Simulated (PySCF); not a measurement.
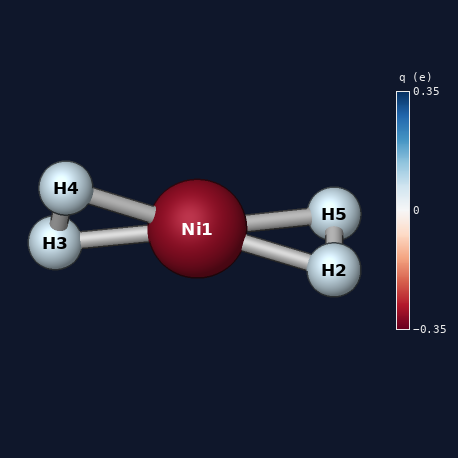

Atoms are coloured by their atomic polar tensor charges. The species is neutral and a spin singlet. The computed structure is the end point of a PBE0/def2-TZVP optimisation. Other spin states may lie lower. Level of theory: RKS-based PBE0, Ni def2-TZVP, H def2-TZVP; non-relativistic; density fitting (PySCF 2.14.0).

Give the atomic polar tensor charges atom by atom.

```json
{"atom": "Ni1", "value (e)": "−0.31"}
{"atom": "H2", "value (e)": "0.08"}
{"atom": "H3", "value (e)": "0.08"}
{"atom": "H4", "value (e)": "0.08"}
{"atom": "H5", "value (e)": "0.08"}
```

Timing: the PySCF run behind this (5 atoms in its input) took 22 s (wall time) on 4 threads (processor not recorded).
